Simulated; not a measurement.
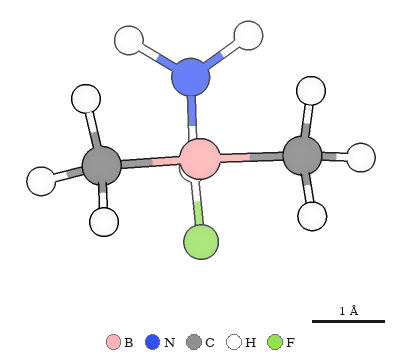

C2H9BFN, before the constrained relaxation. A ball-and-stick model, seen from a free direction.

The reaction that was planned forms B1–F6, N2–H5 and breaks B1–N2, H5–F6 (atoms numbered from 1 in input order).

Level of theory: RKS PBE0-D4/def2-SVP.

The input:
```yaml
crystal:
  periodic: [false, false, false]
  atoms:
    - {symbol: B, position_ang: [-0.181300, 0.039900, 0.110100]}
    - {symbol: N, position_ang: [1.495600, -0.492900, 0.497800]}
    - {symbol: C, position_ang: [-0.987300, -1.097500, -0.642600]}
    - {symbol: C, position_ang: [-0.257300, 1.577100, -0.262300]}
    - {symbol: H, position_ang: [0.762100, -0.456900, 1.613300]}
    - {symbol: F, position_ang: [-0.390700, -0.136400, 1.769900]}
    - {symbol: H, position_ang: [2.213600, 0.201700, 0.390900]}
    - {symbol: H, position_ang: [1.770500, -1.383200, 0.123300]}
    - {symbol: H, position_ang: [-2.036400, -0.832700, -0.758200]}
    - {symbol: H, position_ang: [-0.949200, -2.047800, -0.114800]}
    - {symbol: H, position_ang: [-0.589500, -1.263300, -1.642500]}
    - {symbol: H, position_ang: [0.138500, 1.760300, -1.258700]}
    - {symbol: H, position_ang: [-1.286600, 1.929500, -0.259600]}
    - {symbol: H, position_ang: [0.297900, 2.202300, 0.433300]}
basis:
  gaussian: {orbitals: def2-SVP}
hamiltonian: {xc: pbe0, dispersion: d4}
relax: {f_tol: 0.08, max_steps: 120, escape_saddle: false, constraints: [{distance: [0, 5]}, {distance: [1, 4]}, {distance: [0, 1]}, {distance: [4, 5]}]}
```

> What does the optimiser find from here?

The optimiser took 4 steps. The atom that moves furthest after the best rigid fit is H11 (0.14 Å). By element the largest moves are H 0.14 Å, F 0.05 Å, N 0.02 Å, C 0.02 Å, B 0.01 Å. Some distances before and after: C3–H10 1.088 → 1.103 Å, N2–H7 1.005 → 1.016 Å, B1–C3 1.584 → 1.574 Å.

The structure at the end:

```xyz
14

B    -0.1845    0.0375    0.0983
N     1.4875   -0.4873    0.5165
C    -0.9824   -1.0969   -0.6470
C    -0.2417    1.5671   -0.2690
H     0.7209   -0.4299    1.6086
F    -0.4376   -0.1250    1.7534
H     2.2252    0.2043    0.4177
H     1.7819   -1.4018    0.1856
H    -2.0640   -0.8804   -0.6506
H    -0.8433   -2.0900   -0.1890
H    -0.6634   -1.1606   -1.7022
H     0.1133    1.7288   -1.3012
H    -1.2785    1.9399   -0.2238
H     0.3664    2.1943    0.4027
```

The end point in the same view:

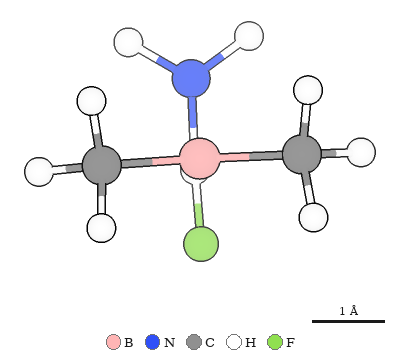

Time and hardware: the PBE0-D4/def2-SVP run behind this (14 atoms in its input) needed 15 s on 8 threads (processor not recorded). The program was a development build.
